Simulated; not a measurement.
## Run report: CH₈FMgNO, geometry relaxation (part 1 of 2)

- system: CH₈FMgNO
- method: RHF/def2-SVP

The input holds or restrains some coordinates. It belongs to a series of runs on one base structure; here: pulled along the bonds that form and break, towards end A. Figures and captions count atoms from 1; the log counts them from 0 in places.

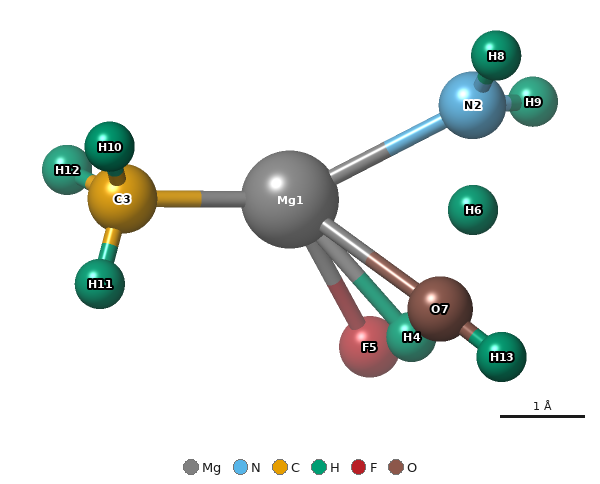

*The input geometry (ball-and-stick view, seen at a tilt; atoms are numbered from 1 in the order of the input). Sticks mark near contacts.*

### Input
```yaml
crystal:
  periodic: [false, false, false]
  atoms:
    - { symbol: Mg, position_ang: [-0.5829, -0.3677, -0.2428] }
    - { symbol: "N", position_ang: [0.7594, -0.7833, 1.7966] }
    - { symbol: C, position_ang: [-0.9256, -0.9906, -2.2056] }
    - { symbol: H, position_ang: [-0.286, 1.6422, 0.6015] }
    - { symbol: F, position_ang: [-1.4856, 1.6145, 0.6357] }
    - { symbol: H, position_ang: [1.0127, 0.4088, 1.2509] }
    - { symbol: O, position_ang: [0.9589, 1.4166, 0.4556] }
    - { symbol: H, position_ang: [1.6431, -1.2724, 1.8564] }
    - { symbol: H, position_ang: [0.4463, -0.5988, 2.7413] }
    - { symbol: H, position_ang: [-0.1309, -1.6393, -2.5585] }
    - { symbol: H, position_ang: [-0.9494, -0.102, -2.8289] }
    - { symbol: H, position_ang: [-1.8706, -1.5121, -2.3195] }
    - { symbol: H, position_ang: [1.4106, 2.1841, 0.8173] }
basis:
  gaussian: { orbitals: def2-SVP }
hamiltonian:
  xc: hf
relax:
  f_tol: 0.15
  max_steps: 25
  restrain:
    - { distance: [0, 4], at: 3.28, k: 30.0 }
    - { distance: [3, 6], at: 2.27, k: 30.0 }
    - { distance: [5, 1], at: 2.32, k: 30.0 }
    - { distance: [0, 1], at: 2.12, k: 30.0 }
    - { distance: [3, 4], at: 0.88, k: 30.0 }
    - { distance: [5, 6], at: 0.97, k: 30.0 }
output:
  orbitals: {}
```

Run as:
```bash
dft run input.yaml --threads 2 --pin off --max-ram 3072MiB --backend cpu --events-out ev --progress --plain --runs-dir out
```

### Output
```
The last accepted step is kept in [file] (removed where the run ends without a failure and the disk answers)
Engine: dft, x86_64-unknown-linux-gnu
Functional definition: HF
  exchange = exact_x
  correlation = 0
1195 factors; integrals over basis functions are off by at most 3.8e-4 eV
mean field evaluation 1: about -12800.9180 eV, gradient 4.7e1 eV
mean field evaluation 2: about -12801.0222 eV, gradient 4.7e1 eV
mean field evaluation 4: about -12805.6301 eV, gradient 2.9e0 eV
mean field evaluation 8: about -12805.6745 eV, gradient 8.4e-2 eV
mean field -12805.67453166 eV, -470.5998590404 hartree, gradient 5.8e-5 eV, S^2 0.000000; 0 other end points of the search recorded, 0 dependent functions left out
the calculation of the forces begins
reference -12805.67453166 eV, -470.5998590404 hartree; 25, 25 occupied and 89, 89 virtual orbitals, 1195 factors
relax step   1: F+E_penalty+E_count = -12805.67453166 eV  Δ(F+E_penalty+E_count) = +0.000e0 eV  max|allowed force component| = 2.989e0 eV/Å  E_restraint = 47.38654734 eV  max|allowed force component, restraints' pulls added| = 3.934e1 eV/Å  Δτ_max = 0.0000 Å  (37 SCF iters, accepted)
  distance Mg 0 - F 4 = 2.3486 Å
  distance H 3 - O 6 = 1.2736 Å
  distance H 5 - N 1 = 1.3353 Å
  distance Mg 0 - N 1 = 2.4766 Å
  distance H 3 - F 4 = 1.2004 Å
  distance H 5 - O 6 = 1.2849 Å
these checks for a lower state are left out or cut short: starts, cluster_reference, orbital_swaps, neighbouring_geometries, increment
1195 factors; integrals over basis functions are off by at most 4.5e-4 eV
mean field evaluation 16: about -12805.2209 eV, gradient 8.0e-1 eV
mean field -12805.22320196 eV, -470.5832729801 hartree, gradient 8.7e-6 eV, S^2 0.000000; 0 other end points of the search recorded, 0 dependent functions left out
[... from here on the field's lines of each further geometry are left out, up to the last ...]
relax step   2: F+E_penalty+E_count = -12805.22320196 eV  Δ(F+E_penalty+E_count) = +4.513e-1 eV  max|allowed force component| = 4.542e0 eV/Å  E_restraint = 22.53711952 eV  max|allowed force component, restraints' pulls added| = 2.983e1 eV/Å  Δτ_max = 0.1944 Å  (43 SCF iters, accepted)
relax step   3: F+E_penalty+E_count = -12805.51298981 eV  Δ(F+E_penalty+E_count) = -2.898e-1 eV  max|allowed force component| = 2.032e0 eV/Å  E_restraint = 7.27478618 eV  max|allowed force component, restraints' pulls added| = 1.086e1 eV/Å  Δτ_max = 0.1928 Å  (36 SCF iters, accepted)
relax step   4: F+E_penalty+E_count = -12805.41738662 eV  Δ(F+E_penalty+E_count) = +9.560e-2 eV  max|allowed force component| = 3.626e0 eV/Å  E_restraint = 0.50964535 eV  max|allowed force component, restraints' pulls added| = 5.062e0 eV/Å  Δτ_max = 0.1947 Å  (37 SCF iters, accepted)
relax step   5: F+E_penalty+E_count = -12805.77355593 eV  Δ(F+E_penalty+E_count) = -3.562e-1 eV  max|allowed force component| = 1.492e0 eV/Å  E_restraint = 0.03535377 eV  max|allowed force component, restraints' pulls added| = 1.523e0 eV/Å  Δτ_max = 0.1944 Å  (37 SCF iters, accepted)
relax step   6: F+E_penalty+E_count = -12805.85824604 eV  Δ(F+E_penalty+E_count) = -8.469e-2 eV  max|allowed force component| = 1.310e0 eV/Å  E_restraint = 0.03853713 eV  max|allowed force component, restraints' pulls added| = 1.277e0 eV/Å  Δτ_max = 0.0929 Å  (37 SCF iters, accepted)
relax step   7: F+E_penalty+E_count = -12805.93210928 eV  Δ(F+E_penalty+E_count) = -7.386e-2 eV  max|allowed force component| = 1.325e0 eV/Å  E_restraint = 0.04038201 eV  max|allowed force component, restraints' pulls added| = 1.126e0 eV/Å  Δτ_max = 0.1217 Å  (37 SCF iters, accepted)
relax step   8: F+E_penalty+E_count = -12806.07452955 eV  Δ(F+E_penalty+E_count) = -1.424e-1 eV  max|allowed force component| = 1.358e0 eV/Å  E_restraint = 0.04155633 eV  max|allowed force component, restraints' pulls added| = 8.642e-1 eV/Å  Δτ_max = 0.2000 Å  (36 SCF iters, accepted)
relax step   9: F+E_penalty+E_count = -12806.17368183 eV  Δ(F+E_penalty+E_count) = -9.915e-2 eV  max|allowed force component| = 1.704e0 eV/Å  E_restraint = 0.04311769 eV  max|allowed force component, restraints' pulls added| = 1.704e0 eV/Å  Δτ_max = 0.1949 Å  (36 SCF iters, accepted)
relax step  10: F+E_penalty+E_count = -12806.35390949 eV  Δ(F+E_penalty+E_count) = -1.802e-1 eV  max|allowed force component| = 1.272e0 eV/Å  E_restraint = 0.03953783 eV  max|allowed force component, restraints' pulls added| = 4.824e-1 eV/Å  Δτ_max = 0.2000 Å  (36 SCF iters, accepted)
relax step  11: F+E_penalty+E_count = -12806.41589861 eV  Δ(F+E_penalty+E_count) = -6.199e-2 eV  max|allowed force component| = 1.263e0 eV/Å  E_restraint = 0.02854390 eV  max|allowed force component, restraints' pulls added| = 2.963e-1 eV/Å  Δτ_max = 0.2000 Å  (37 SCF iters, accepted)
the calculation of the forces begins
reference -12806.43225492 eV, -470.6277048569 hartree; 25, 25 occupied and 89, 89 virtual orbitals, 1195 factors
relax step  12: F+E_penalty+E_count = -12806.43225492 eV  Δ(F+E_penalty+E_count) = -1.636e-2 eV  max|allowed force component| = 1.240e0 eV/Å  E_restraint = 0.03276035 eV  max|allowed force component, restraints' pulls added| = 7.302e-2 eV/Å  Δτ_max = 0.0939 Å  (38 SCF iters, accepted)
```

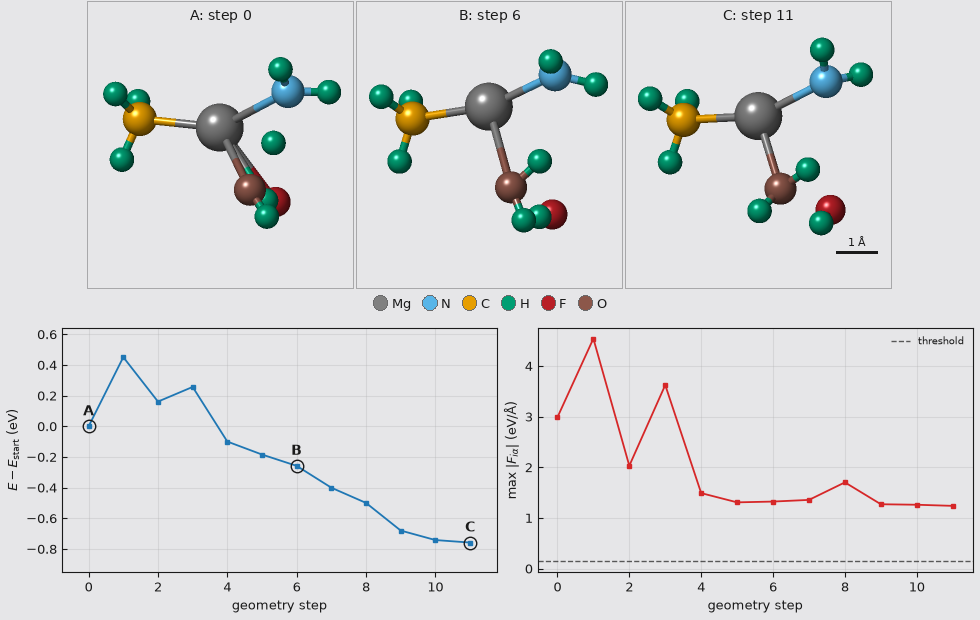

*Frames of the restrained relaxation (ball-and-stick view, seen at a tilt) above the curves, on which the letters mark them (the first geometry is step 0 here and step 1 in the log).*

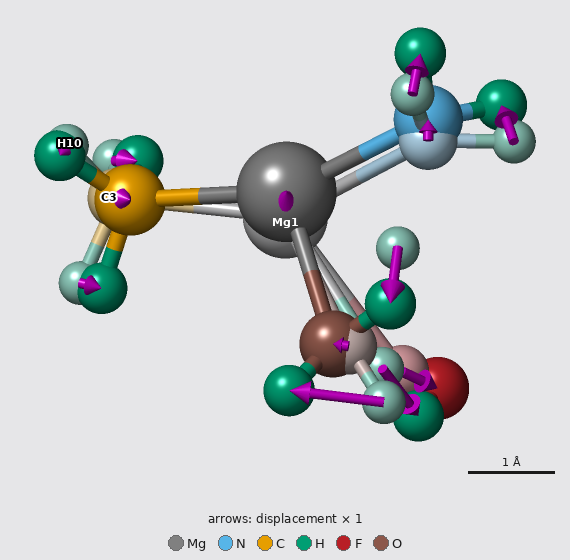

*Start (faint) and end (solid) with the displacements as pink arrows, at true length (ball-and-stick view, seen at a tilt). The two geometries are laid on each other by the best rigid fit.*

H13 moves most after the best rigid fit: 1.12 Å. By element the largest moves are H 1.12 Å, Mg 0.69 Å, F 0.56 Å, C 0.29 Å, N 0.25 Å, O 0.19 Å. Among the contacts that change: Mg1–F5 2.349 → 3.275 Å, Mg1–H4 2.200 → 3.121 Å, Mg1–N2 2.477 → 2.079 Å, H6–O7 1.285 → 0.963 Å. New bonds form: H4–F5 (1.20 → 0.90 Å), H6–O7 (1.28 → 0.96 Å). Among the angles that change: Mg1–O7–H13 168.7° → 130.9°, N2–Mg1–O7 63.1° → 84.3°, N2–Mg1–C3 144.4° → 158.5°. The energy falls by 0.758 eV in 11 geometry steps. Largest force component: 3 eV/Å at the start, 1.2 eV/Å at the end. (Atoms are counted from 1 in the order of the input.)

```
  distance Mg 0 - F 4 = 3.2751 Å
  distance H 3 - O 6 = 2.2660 Å
  distance H 5 - N 1 = 2.3113 Å
  distance Mg 0 - N 1 = 2.0785 Å
  distance H 3 - F 4 = 0.8974 Å
  distance H 5 - O 6 = 0.9633 Å
1195 factors; integrals over basis functions are off by at most 5.9e-4 eV
mean field -12806.43225492 eV, -470.6277048569 hartree, gradient 9.9e-6 eV, S^2 0.000000; 1 other end points of the search recorded, 0 dependent functions left out
the calculation of the forces begins
reference -12806.43225492 eV, -470.6277048569 hartree; 25, 25 occupied and 89, 89 virtual orbitals, 1195 factors
Total energy: -12806.43225492 eV, -470.6277048569 hartree
Atom 0 at     0.048184    -0.584209    -0.076589 Å, force     0.238587    -0.187662     1.236412 eV/Å
Atom 1 at     0.712966    -1.031568     1.841250 Å, force    -0.324282     0.533508    -1.240469 eV/Å
Atom 2 at    -0.694936    -0.915255    -2.037672 Å, force     0.033425     0.025371    -0.018924 eV/Å
Atom 3 at    -1.069295     2.198000     0.788439 Å, force     0.531141     0.150778    -0.090024 eV/Å
Atom 4 at    -1.885417     1.856452     0.938655 Å, force    -0.363351    -0.281827     0.035650 eV/Å
Atom 5 at     1.377310     1.058901     1.112716 Å, force    -0.157105    -0.123333    -0.081311 eV/Å
Atom 6 at     0.972689     1.352052     0.289117 Å, force    -0.044222    -0.081397     0.182665 eV/Å
Atom 7 at     1.394756    -1.752459     2.004874 Å, force     0.029404    -0.066692     0.009623 eV/Å
Atom 8 at     0.072881    -1.085012     2.617385 Å, force    -0.000059     0.011650    -0.025690 eV/Å
Atom 9 at    -0.021879    -1.529861    -2.648461 Å, force    -0.006921     0.000053    -0.004287 eV/Å
Atom 10 at    -0.849277     0.022177    -2.586828 Å, force     0.005502    -0.006840     0.001968 eV/Å
Atom 11 at    -1.662194    -1.431918    -2.026030 Å, force     0.017358    -0.002936     0.017888 eV/Å
Atom 12 at     1.604212     1.842701    -0.216857 Å, force     0.040522     0.029328    -0.023502 eV/Å
Dipole moment:     0.787238     0.632341     0.082791 e Å
```

### Trajectory as extended XYZ (Å, eV, eV/Å), 12 frames, from step=1 to step=12
```
13
Properties=species:S:1:pos:R:3:forces:R:3 step=1 energy=-12805.67453
Mg   -0.5829   -0.3677   -0.2428    0.3089   0.7279   1.5576
N     0.7594   -0.7833    1.7966   -0.0502   2.9887  -2.0281
C    -0.9256   -0.9906   -2.2056    0.0210  -0.0044   0.4746
H    -0.2860    1.6422    0.6015   -0.5124   0.5705  -0.0369
F    -1.4856    1.6145    0.6357    2.9402  -1.4532  -0.5420
H     1.0127    0.4088    1.2509   -0.0874  -2.4972   1.3417
O     0.9589    1.4166    0.4556   -1.8586   0.8068   0.7010
H     1.6431   -1.2724    1.8564   -0.3689  -0.0841  -0.0596
H     0.4463   -0.5988    2.7413   -0.0427  -0.2813  -0.2553
H    -0.1309   -1.6393   -2.5585    0.1994  -0.2124  -0.2123
H    -0.9494   -0.1020   -2.8289   -0.0206   0.2116  -0.2734
H    -1.8706   -1.5121   -2.3195   -0.2507  -0.1588  -0.1221
H     1.4106    2.1841    0.8173   -0.2780  -0.6143  -0.5455
13
Properties=species:S:1:pos:R:3:forces:R:3 step=2 energy=-12805.22320
Mg   -0.4677   -0.5238   -0.2309    0.8680   0.0048   1.9708
N     0.6914   -0.8932    1.7899   -0.0029   1.9060  -1.3407
C    -0.9242   -0.9933   -2.2043   -0.0770   0.1298   0.2629
H    -0.4529    1.6757    0.6185   -3.5427   1.0242   0.3130
F    -1.5134    1.7536    0.6984    4.5422  -1.1926  -0.5661
H     1.0454    0.5450    1.1852    0.3707   0.4685  -0.7223
O     1.0727    1.3865    0.4449   -1.5216  -1.3929   1.3448
H     1.6359   -1.2759    1.8562   -0.7424  -0.0720  -0.1291
H     0.4443   -0.6051    2.7376   -0.1442  -0.5021  -0.5984
H    -0.1298   -1.6415   -2.5617    0.1630  -0.2280  -0.2987
H    -0.9493   -0.1008   -2.8297    0.0144   0.0877  -0.1040
H    -1.8724   -1.5133   -2.3204   -0.1563  -0.1341  -0.0736
H     1.4199    2.1862    0.8164    0.2287  -0.0995  -0.0586
13
Properties=species:S:1:pos:R:3:forces:R:3 step=3 energy=-12805.51299
Mg   -0.3809   -0.6553   -0.2042    1.0112  -0.3585   2.0325
N     0.6290   -1.0157    1.7878    0.1553   1.2299  -0.4387
C    -0.9246   -0.9921   -2.2009    0.0085   0.0939   0.2985
H    -0.6377    1.7250    0.6420    1.0451   0.4402  -0.0659
F    -1.5223    1.8548    0.7295   -0.7753  -0.3649  -0.0159
H     1.1018    0.6989    1.1185    0.3874  -1.4719   1.6978
O     1.1932    1.3418    0.4429   -0.5877   1.9382  -1.3600
H     1.6262   -1.2768    1.8537   -1.1105  -0.0247  -0.3164
H     0.4417   -0.6121    2.7271   -0.2202  -0.7128  -1.2778
H    -0.1294   -1.6432   -2.5649    0.0588  -0.1642  -0.3213
H    -0.9490   -0.1001   -2.8298    0.0361   0.0594   0.0119
H    -1.8734   -1.5143   -2.3207   -0.0902  -0.1011  -0.0316
H     1.4255    2.1892    0.8190    0.0813  -0.5633  -0.2131
```

Timing: the run behind this (13 atoms in its input) took 16 s of wall time on 2 threads of Intel Xeon 6975P-C (Granite Rapids), with a peak memory of 0.24 GiB. The host was shared, and the program was a development build.
